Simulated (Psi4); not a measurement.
Run report: SnNH2F, single-point calculation

SnNH2F, SMILES [NH2][Sn][F], computed with B3LYP/def2-TZVPP, RKS, core potentials def2 (Psi4 1.11).

The geometry comes from this level: PBE0-D4/def2-TZVP.

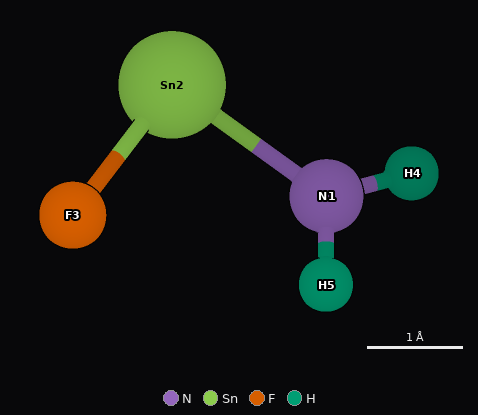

**Figure 1.** The input geometry (ball-and-stick view, seen at a tilt; atoms are numbered from 1 in the order of the input). Sticks mark near contacts.

### Input file (input.dat)
```
memory 1600 MB

molecule geom {
  N     -0.57239804     0.93635929    -0.74322928
  Sn     0.64042818    -0.10147829     2.68945822
  F      1.82717619    -3.35596462     1.42542042
  H     -1.41124747     2.58760198    -1.18882671
  H     -0.38966153    -0.20579117    -2.26124628
  units au
  symmetry c1
}

set {
  basis def2-TZVPP
  puream true
  scf_type pk
  dft_radial_points 99
  dft_spherical_points 590
}

energy("b3lyp")
print_variables()
```

Machine: 1 thread of AMD EPYC (Zen 5), 16 GiB of memory available, shared host.

Launched with:
```bash
psi4 -n 1 input.dat output.dat
```

### The program's output
```
Psi4 1.11 release

   => Loading Basis Set <=

    Name: DEF2-TZVPP
    Role: ORBITAL
    Keyword: BASIS

    !!!  WARNING: ECP capability is in beta. Please check occupations closely.  !!!

         ---------------------------------------------------------
                                   SCF
                              RKS Reference
                        1 Threads,   1525 MiB Core
         ---------------------------------------------------------

  ==> Geometry <==

    Molecular point group: c1
    Full point group: C1

    Geometry (in Bohr), charge = 0, multiplicity = 1:

       Center              X                  Y                   Z               Mass
    ------------   -----------------  -----------------  -----------------  -----------------
         N           -1.228687001080     1.326324071633    -2.909957676770    14.003074004430
         SN          -0.015860781080     0.288486491633     0.522729823230   119.902201630000
         F            1.170887228920    -2.965999838367    -0.741307976770    18.998403162730
         H           -2.067536431080     2.977566761633    -3.355555106770     1.007825032230
         H           -1.045950491080     0.184173611633    -4.427974676770     1.007825032230

  Running in c1 symmetry.

  Rotational constants: A =      0.31349  B =      0.22786  C =      0.13195 [cm^-1]
  Rotational constants: A =   9398.24770  B =   6831.00099  C =   3955.78628 [MHz]
  Nuclear repulsion =  125.308125082979871

  Charge       = 0
  Multiplicity = 1
  Electrons    = 40
  Nalpha       = 20
  Nbeta        = 20

  ==> Algorithm <==

  SCF Algorithm Type is PK.
  DIIS enabled.
  MOM disabled.
  Fractional occupation disabled.
  Guess Type is SAD.
  Energy threshold   = 1.00e-06
  Density threshold  = 1.00e-06
  Integral threshold = 1.00e-12

  ==> Primary Basis <==

  Basis Set: DEF2-TZVPP
    Blend: DEF2-TZVPP
    Number of shells: 50
    Number of basis functions: 140
    Number of Cartesian functions: 161
    Spherical Harmonics?: true
    Max angular momentum: 3

  Core potential: DEF2-TZVPP
    Number of shells: 4
    Number of ECP primitives: 18
    Number of ECP core electrons: 28
    Max angular momentum: 3

  ==> DFT Potential <==

   => LibXC <=

    Version 7.1.2

   => Composite Functional: B3LYP <=

    B3LYP Hyb-GGA Exchange-Correlation Functional

    Deriv               =              1
    GGA                 =           TRUE
    Meta                =          FALSE

    Exchange Hybrid     =           TRUE
    MP2 Hybrid          =          FALSE

   => Exchange Functionals <=

    0.0800   Slater exchange
    0.7200         Becke 88

   => Exact (HF) Exchange <=

    0.2000               HF

   => Correlation Functionals <=

    0.1900   Vosko, Wilk & Nusair (VWN5_RPA)
    0.8100   Lee, Yang & Parr

   => LibXC Density Thresholds  <==

    XC_HYB_GGA_XC_B3LYP:  1.00E-15

   => Molecular Quadrature <=

    Radial Scheme          =       TREUTLER
    Pruning Scheme         =           NONE
    Nuclear Scheme         =       TREUTLER

    Blocking Scheme        =         OCTREE
    BS radius alpha        =              1
    Pruning alpha          =              1
    Radial Points          =             99
    Spherical Points       =            590
    Total Points           =         280165
    Total Blocks           =           2114
    Max Points             =            256
    Max Functions          =            137
    Weights Tolerance      =       1.00E-15

  ==> Integral Setup <==

  Using in-core PK algorithm.
   Calculation information:
      Number of atoms:                   5
      Number of AO shells:              50
      Number of primitives:             85
      Number of atomic orbitals:       161
      Number of basis functions:       140

      Integral cutoff                 1.00e-12
      Number of threads:                 1

  Performing in-core PK
  Using 97426770 doubles for integral storage.
  We computed 712591 shell quartets total.
  Whereas there are 813450 unique shell quartets.

  ==> DiskJK: Disk-Based J/K Matrices <==

    J tasked:                  Yes
    K tasked:                  Yes
    wK tasked:                  No
    Memory [MiB]:             1029
    Schwarz Cutoff:          1E-12

  Cached 12.5% of DFT collocation blocks in 0.106 [GiB].

  Minimum eigenvalue in the overlap matrix is 1.1575596773E-03.
  Reciprocal condition number of the overlap matrix is 1.8175413054E-04.
    Using symmetric orthogonalization.

  ==> Pre-Iterations <==

  SCF Guess: Superposition of Atomic Densities via on-the-fly atomic UHF (no occupation information).

 WARNING: Atomic UHF is not converging! Try casting from a smaller basis or call Rob at CCMST.
   -------------------------
    Irrep   Nso     Nmo
   -------------------------
     A        140     140
   -------------------------
    Total     140     140
   -------------------------

  ==> Iterations <==

                        Total Energy        Delta E     RMS |[F,P]|

   @RKS iter SAD:  -368.64904173589014   -3.68649e+02   0.00000e+00
   @RKS iter   1:  -369.76163829373127   -1.11260e+00   8.47345e-03 ADIIS/DIIS
   @RKS iter   2:  -367.78871798761975    1.97292e+00   1.46102e-02 ADIIS/DIIS
   @RKS iter   3:  -370.23438283286748   -2.44566e+00   2.86772e-03 ADIIS/DIIS
   @RKS iter   4:  -370.30598124882050   -7.15984e-02   1.23469e-03 ADIIS/DIIS
   @RKS iter   5:  -370.31124160479152   -5.26036e-03   7.96003e-04 ADIIS/DIIS
   @RKS iter   6:  -370.31520255274279   -3.96095e-03   1.47002e-04 ADIIS/DIIS
   @RKS iter   7:  -370.31537987881876   -1.77326e-04   3.60525e-05 DIIS
   @RKS iter   8:  -370.31539088637680   -1.10076e-05   5.68585e-06 DIIS
   @RKS iter   9:  -370.31539110582850   -2.19452e-07   1.69506e-06 DIIS
   @RKS iter  10:  -370.31539113340807   -2.75796e-08   1.90111e-07 DIIS
  Energy and wave function converged.

  ==> Post-Iterations <==

   Electrons on quadrature grid:
      Ntotal   =   40.0000039814 ; deviation = 3.981e-06

    Orbital Energies [Eh]
    ---------------------

    Doubly Occupied:

       1A    -24.605962     2A    -14.300900     3A     -5.099292
       4A     -3.444677     5A     -3.438877     6A     -3.434356
       7A     -1.113474     8A     -1.027795     9A     -1.024740
      10A     -1.020689    11A     -1.016160    12A     -1.005139
      13A     -0.827656    14A     -0.493007    15A     -0.484040
      16A     -0.386546    17A     -0.366071    18A     -0.358724
      19A     -0.277356    20A     -0.269718

    Virtual:

      21A     -0.077471    22A     -0.024122    23A      0.007870
      24A      0.068872    25A      0.094669    26A      0.103408
      27A      0.139662    28A      0.154224    29A      0.202117
      30A      0.209662    31A      0.225940    32A      0.230986
      33A      0.237575    34A      0.325072    35A      0.356673
      36A      0.396264    37A      0.461880    38A      0.467279
      39A      0.510236    40A      0.526493    41A      0.614348
      42A      0.615551    43A      0.652846    44A      0.671520
      45A      0.684540    46A      0.690619    47A      0.714272
      48A      0.730853    49A      0.759627    50A      0.799960
      51A      0.816236    52A      0.883176    53A      0.937562
      54A      0.966461    55A      1.005370    56A      1.019737
      57A      1.030326    58A      1.052213    59A      1.083509
      60A      1.095525    61A      1.108651    62A      1.151845
      63A      1.192154    64A      1.319869    65A      1.342313
      66A      1.419344    67A      1.483011    68A      1.539352
      69A      1.564356    70A      1.669887    71A      2.007730
      72A      2.026616    73A      2.078745    74A      2.110964
      75A      2.152012    76A      2.167453    77A      2.214459
      78A      2.298302    79A      2.310265    80A      2.338854
      81A      2.340110    82A      2.428491    83A      2.439917
      84A      2.517057    85A      2.600550    86A      2.642894
      87A      2.853018    88A      2.944236    89A      3.068401
      90A      3.128109    91A      3.189913    92A      3.256428
      93A      3.267388    94A      3.308154    95A      3.356797
      96A      3.401579    97A      3.497364    98A      3.569772
      99A      3.610644   100A      3.771343   101A      3.866178
     102A      3.916070   103A      3.942345   104A      3.963052
     105A      3.996193   106A      4.200759   107A      4.218646
     108A      4.417501   109A      4.456866   110A      4.532586
     111A      4.672407   112A      4.694844   113A      4.919257
     114A      5.375409   115A      5.485320   116A      5.557295
     117A      5.645309   118A      5.694160   119A      5.990576
     120A      6.416036   121A      6.444390   122A      6.920449
     123A      6.924881   124A      6.926756   125A      6.927922
     126A      6.929881   127A      6.941718   128A      6.953650
     129A      8.320833   130A      8.334430   131A      8.447955
     132A      8.484330   133A      8.703073   134A     32.284726
     135A     36.212993   136A     36.731423   137A     36.898767
     138A     37.064492   139A     56.811002   140A    112.829913

    Final Occupation by Irrep:
              A
    DOCC [    20 ]
    NA   [    20 ]
    NB   [    20 ]

  @RKS Final Energy:  -370.31539113340807

   => Energetics <=

    Nuclear Repulsion Energy =            125.3081250829798705
    One-Electron Energy =                -842.3389313849070277
    Two-Electron Energy =                 376.1407771501226307
    DFT Exchange-Correlation Energy =     -29.4253619816034870
    Empirical Dispersion Energy =           0.0000000000000000
    VV10 Nonlocal Energy =                  0.0000000000000000
    Total Energy =                       -370.3153911334080703

Computation Completed

Properties will be evaluated at   0.000000,   0.000000,   0.000000 [a0]

Properties computed using the SCF density matrix

 Multipole Moments:

 ------------------------------------------------------------------------------------
     Multipole            Electronic (a.u.)      Nuclear  (a.u.)        Total (a.u.)
 ------------------------------------------------------------------------------------

 L = 1.  Multiply by 2.5417464519 to convert [e a0] to [Debye]
 Dipole X            :          1.0772600           -1.5252481           -0.4479881
 Dipole Y            :          8.9678887           -7.9012869            1.0666018
 Dipole Z            :         23.4681744          -23.3249492            0.1432252
 Magnitude           :                                                    1.1656956

 ------------------------------------------------------------------------------------

	total time  =         15 seconds =       0.25 minutes

  Variable Map:
  ----------------------------------------------------------------------------
  "CURRENT ENERGY"              =>    -370.315391133408
  "CURRENT REFERENCE ENERGY"    =>    -370.315391133408
  "DD SOLVATION ENERGY"         =>       0.000000000000
  "DFT FUNCTIONAL TOTAL ENERGY" =>    -370.315391133408
  "DFT TOTAL ENERGY"            =>    -370.315391133408
  "DFT VV10 ENERGY"             =>       0.000000000000
  "DFT XC ENERGY"               =>     -29.425361981603
  "GRID ELECTRONS ALPHA"        =>      20.000001990697
  "GRID ELECTRONS BETA"         =>      20.000001990697
  "GRID ELECTRONS TOTAL"        =>      40.000003981395
  "NUCLEAR REPULSION ENERGY"    =>     125.308125082980
  "ONE-ELECTRON ENERGY"         =>    -842.338931384907
  "PCM POLARIZATION ENERGY"     =>       0.000000000000
  "PE ENERGY"                   =>       0.000000000000
  "SCF ITERATION ENERGY"        =>    -370.315391133408
  "SCF ITERATIONS"              =>      10.000000000000
  "SCF TOTAL ENERGY"            =>    -370.315391133408
  "TWO-ELECTRON ENERGY"         =>     376.140777150123
  "XC GRID RADIAL POINTS"       =>      99.000000000000
  "XC GRID SPHERICAL POINTS"    =>     590.000000000000
  "XC GRID TOTAL POINTS"        =>  280165.000000000000

  Array Variable Map:
  ----------------------------------------------------------------------------
  "CURRENT DIPOLE"              =>      -0.447988094576 ... 0.143225203244 1 by 3
  "SCF DIPOLE"                  =>      -0.447988094576 ... 0.143225203244 1 by 3
  "SCF TOTAL ENERGIES"          =>    -368.649041735890 ... -370.315391133408 1 by 11

    Psi4 run time: 0:00:14.91
```

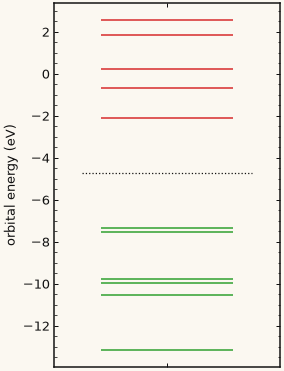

**Figure 2.** Orbital energies near the frontier; the dotted line parts filled from empty levels, and levels within 0.02 eV of each other stand side by side. Highest filled −7.34 eV, lowest empty −2.11 eV, 5.23 eV apart.

### Results in brief

| quantity | value |
| --- | --- |
| outcome | converged |
| total energy | −370.315391 hartree |
| basis functions | 140 |
| HOMO | −7.34 eV |
| LUMO | −2.11 eV |
| dipole moment | 2.96 D |
| wall time | 16 s |
| peak memory | 1.1 GiB |
